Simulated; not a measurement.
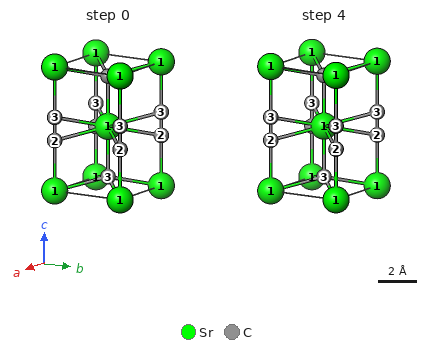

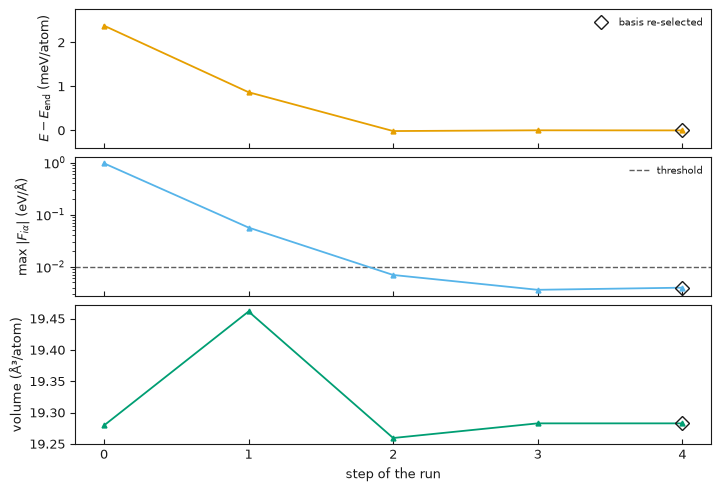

First and last geometry of a relaxation of a crystal of SrC₂ (built on the CaC2 type), with the history of the run. The picture is a ball-and-stick view of the conventional cell (2 times the calculation's cell), seen from a free direction. Lengths and directions refer to the drawn axes.

These are results of an electronic-structure code, DFT PBE, scalar-relativistic, plane waves, PAW, not measurements. Settings: plane-wave cutoff 420 eV; k-point mesh 12 × 12 × 12; occupations gaussian; smearing width 0.05 eV; no spin polarisation; cell and atoms relaxed; force threshold 0.01 eV/Å; at most 60 steps.

Question: Read the history and describe the run.

Answer: It converged. The largest moves relative to the cell, 0.009 Å, are those of C2 and C3. C2 goes along +c. Sr stays in place. The drawn cell changes at constant volume: a = b 4.132 → 4.123 Å (−0.2 %), c 6.776 → 6.805 Å (+0.4 %). Some distances before and after: Sr1–C2 2.751 → 2.772 Å, C2–C3 1.274 → 1.261 Å, Sr1–C2 (another image) 2.990 → 2.983 Å. The space group stays I4/mmm (No. 139). The energy falls by 2.4 meV per atom in 3 accepted moves (4 points after the start). Largest force component: 0.97 eV/Å at the start, 0.004 eV/Å at the end. Pressure: −0.85 GPa at the start and 0.00 GPa at the end. At 1 point the geometry stayed and the basis and grid were re-selected for the new cell (energy shift of less than 0.05 meV per atom at most each time).

Timing: the PBE cell relaxation behind this (3 atoms in its input) took 6.5 s of wall time on 2 threads of AMD EPYC 9R45 (Zen 5), with a peak memory of 0.49 GiB. The command was `dft run input.yaml --threads 2 --pin off --max-ram 2662MiB --backend cpu --events-out ev --progress --plain --runs-dir out`. The host was shared, so the time is rough. The program was a development build.
